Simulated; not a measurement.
## Electronic structure of C₂H₆ClFSi₂ in real space

```xyz
12

C    -0.5148   -0.9424    1.5752
Si    0.6485   -0.4084    0.1902
Cl    2.5430    0.2781    1.0403
Si    0.7886    1.3423   -2.4621
C    -0.1437    1.0756   -0.7840
F    -1.5381    0.6522   -0.8943
H    -0.1326   -1.8297    2.0871
H    -1.4961   -1.1639    1.1439
H    -0.6285   -0.1345    2.3041
H    -0.3309    0.6294   -3.2698
H     0.9981   -1.5188   -0.7572
H    -0.1166    1.9651   -0.1393
```

These are results of an electronic-structure code, RKS PBE0-D4/6-31G, not measurements.

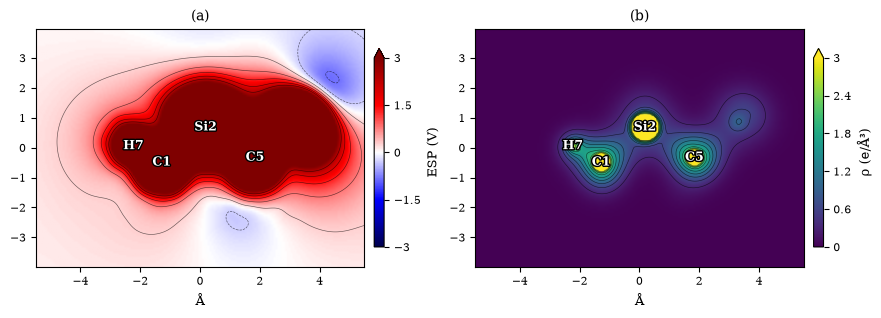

Figure 1. (a) electrostatic potential; (b) electron density on the plane of atoms Si2, C1 and H7.

Describe what can be read from this map.

Answer.
- Atoms in the plane: C, Si and H.
- C–Si (1.89 Å): ρ at the midpoint is about 0.83 e/Å³.
- C–H (1.09 Å): ρ at the midpoint is about 1.8 e/Å³.
- C–Si (1.94 Å): ρ is about 0.76 e/Å³ halfway.
- In this plane, outside the dense part of the molecule, the potential is most negative (−0.8 V) near Si4, which lies off the plane.

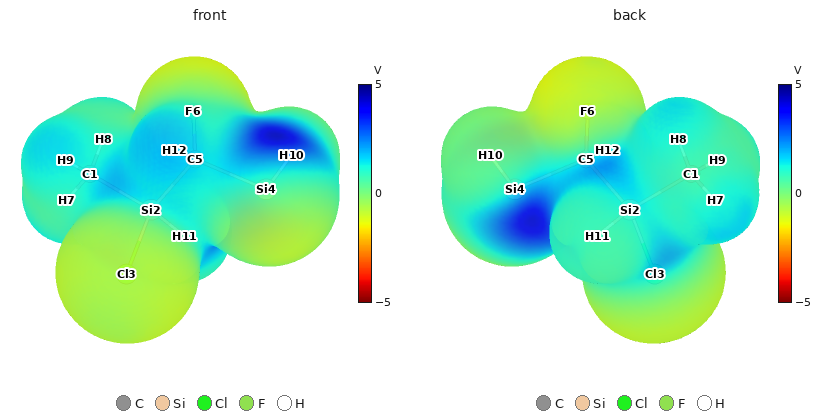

Figure 2. The electrostatic potential painted on the density surface at 0.004 e/bohr³, seen from the front and from behind; the colour scale runs from red (negative) to blue (positive).

Which sites attract a positive test charge, and which a negative one?

Answer. A positive charge is drawn to the negative regions and a negative charge to the positive ones. The most negative region (about −1.2 V, or −28 kcal/mol for a unit charge) lies over F6, the most positive (about +3.9 V, or +90 kcal/mol for a unit charge) over Si4.

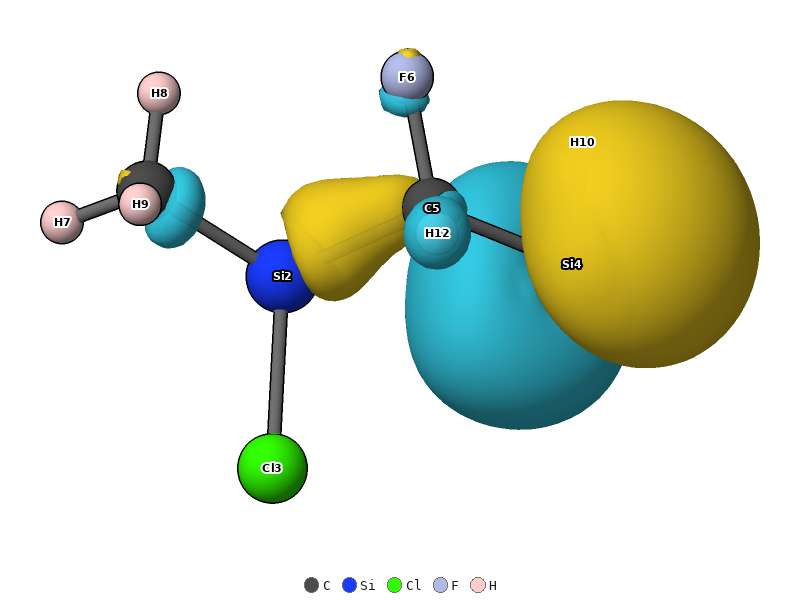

Figure 3. The LUMO at ±0.1 Å⁻³ᐟ² (yellow and cyan are the two phases), seen at a tilt.

Where does this orbital lie, and at what energy?

Answer. It lies mainly on Si4 (about 80 %). Its energy is −3.17 eV.

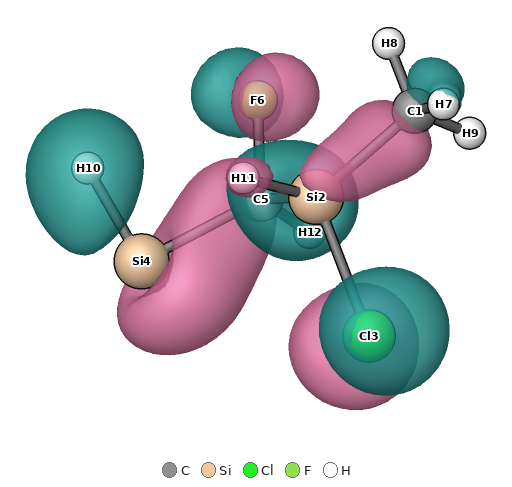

Figure 4. The HOMO−1 at ±0.1 Å⁻³ᐟ² (teal and pink are the two phases), seen at an oblique angle.

Where does this orbital lie, and at what energy?

Answer. It lies mainly on Cl3 (about 25 %), C5 (about 20 %), Si4 (about 20 %), F6 (about 15 %), Si2 (about 10 %) and H10 (about 10 %). Its energy is −8.47 eV.

Time and hardware: the PBE0-D4/6-31G relaxation behind this (12 atoms in its input) took 2.7 min of wall time on one thread of Arm Neoverse V2, with a peak memory of 0.17 GiB. Command: `dft run input.yaml --threads 1 --pin off --max-ram 2048MiB --backend cpu --events-out ev --progress --plain --runs-dir out`. The host was shared, so the time is rough. The program was a development build.
